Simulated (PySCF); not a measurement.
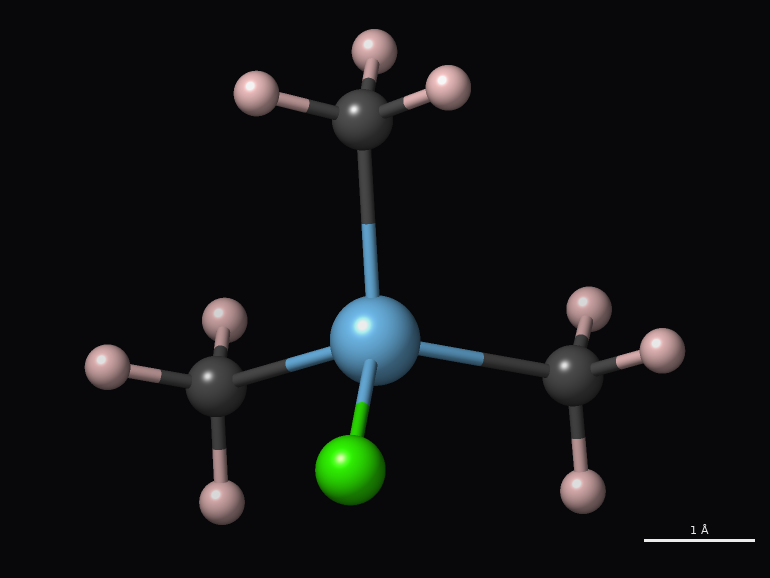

A ball-and-stick model of a molecule. Colours: carbon dark grey, titanium blue, chlorine green, hydrogen pink.

The species is neutral and a spin singlet. The geometry was computed by an optimisation with GFN2-xTB. No frequency run is at hand to confirm it as a minimum.

**What is the molecular formula?**

C3H9ClTi, 14 atoms: 3 carbon, 9 hydrogen, 1 chlorine and 1 titanium.

**Count the bonded pairs by element.**

9 C–H, 3 C–Ti, 1 Cl–Ti.

**Write the SMILES.**

[CH3][Ti]([CH3])([CH3])[Cl]

More results for the same structure follow; atom numbers are the same in all pictures, views and colours differ.

### Shape

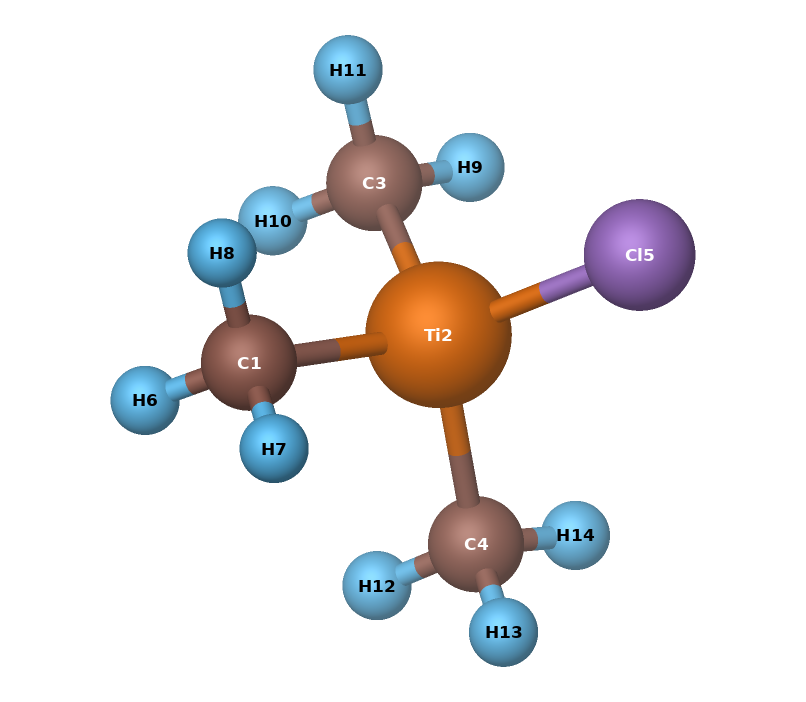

Atoms carry their numbers in the input. No frequency run is at hand to confirm it as a minimum.

Give the bond lengths.

```csv
bond,length (Å)
C1–Ti2,2.063
C1–H6,1.100
C1–H7,1.102
C1–H8,1.102
Ti2–C3,2.063
Ti2–C4,2.063
Ti2–Cl5,2.178
C3–H9,1.102
C3–H10,1.100
C3–H11,1.102
C4–H12,1.100
C4–H13,1.102
C4–H14,1.102
```

### Electronic properties

No frequency run is at hand to confirm it as a minimum. Properties computed with PBE0/pcSseg-1, gas phase (PySCF 2.14.0).

Computed properties:

- dipole moment: 1.79 D
- HOMO energy (Kohn–Sham orbital): −8.17 eV
- LUMO energy (Kohn–Sham orbital): −2.19 eV
- HOMO–LUMO gap: 5.98 eV

### Quadrupole coupling

No frequency run is at hand to confirm it as a minimum. Electric field gradients from the ground-state density, PBE0/pcSseg-1 (PySCF 2.14.0), non-relativistic apart from any core potentials.

Give the largest field-gradient component, the quadrupole coupling constant and the asymmetry for 35Cl at Cl5 (Q = −81.7 mb).

| atom | V_zz (a.u.) | e²qQ/h (MHz) | η |
| --- | --- | --- | --- |
| Cl5 | 0.378 | −7.26 | 0.00 |

### NMR shielding

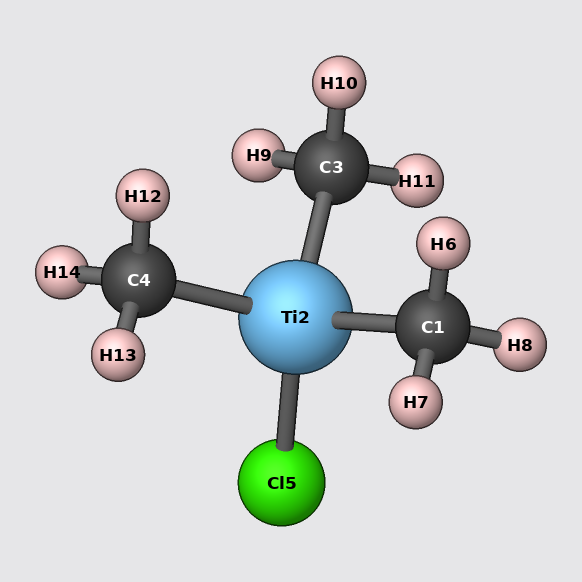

No frequency run is at hand to confirm it as a minimum. Level of theory: GIAO PBE0/pcSseg-1 NMR shielding, non-relativistic, gas phase (PySCF 2.14.0). Principal shieldings σ11 ≤ σ22 ≤ σ33, span Ω = σ33 − σ11, skew κ = 3(σiso − σ22)/Ω.

Give the shielding tensors of the C atoms.

```tsv
atom	σ11	σ22	σ33	σiso	Ω	κ
C1, C3, C4	66.6	77.5	178.3	107.5	111.7	0.80
```

Shieldings and span in ppm.

### Charges

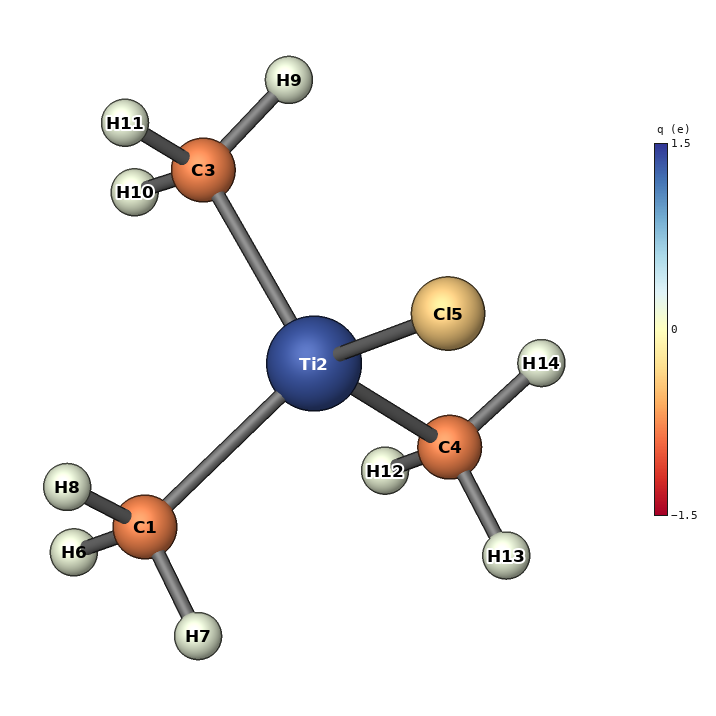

Atoms are coloured by their IAO charges. No frequency run is at hand to confirm it as a minimum. Level of theory: PBE0/pcSseg-1, gas phase (PySCF 2.14.0).

Give the IAO charges atom by atom.

| atom | value (e) |
| --- | --- |
| C1 | −0.78 |
| Ti2 | 1.34 |
| C3 | −0.78 |
| C4 | −0.78 |
| Cl5 | −0.40 |
| H6 | 0.15 |
| H7 | 0.15 |
| H8 | 0.15 |
| H9 | 0.15 |
| H10 | 0.15 |
| H11 | 0.15 |
| H12 | 0.15 |
| H13 | 0.15 |
| H14 | 0.15 |

The geometry is semi-empirical. Around Ti such bond lengths and angles can be off by a tenth of an ångström or more and by several degrees, and values that hang on the shape move with them.

Cost: the PBE0/pcSseg-1 NMR shielding run behind this (14 atoms in its input) needed 35 s of wall time on one thread (processor not recorded).
